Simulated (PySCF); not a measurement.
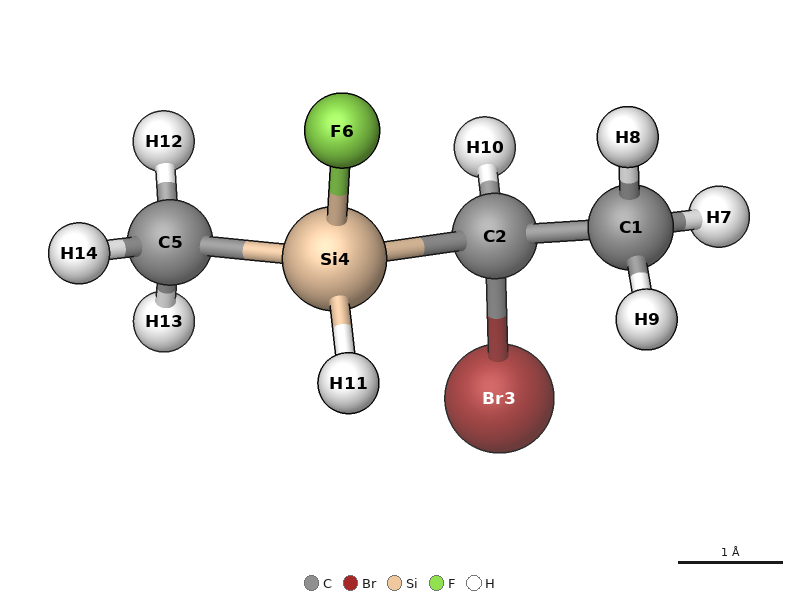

The view is orthographic, and the bar gives the scale. The computed structure is the end point of a GFN2-xTB optimisation. No frequency run is at hand to confirm it as a minimum.

Write Cartesian coordinates in Å in the frame of the picture: x to the right, y up, z towards the viewer, origin at the mean of the atomic positions.

```xyz
14
C3H8BrFSi
C    2.15   0.16   0.28
C    0.84   0.08  -0.48
Br   0.88  -1.49  -1.70
Si  -0.70  -0.14   0.63
C   -2.28   0.01  -0.38
F   -0.63   1.09   1.68
H    3.00   0.26  -0.39
H    2.12   1.03   0.94
H    2.30  -0.73   0.89
H    0.74   0.93  -1.15
H   -0.57  -1.34   1.45
H   -2.35   0.99  -0.87
H   -2.34  -0.75  -1.16
H   -3.16  -0.09   0.25
```

Run time: the TDDFT CAM-B3LYP/def2-SVPD run behind this (14 atoms in its input) needed 88 s of wall time on one thread of Arm Neoverse N1, with a peak memory of 0.95 GiB. The host was shared with other jobs.
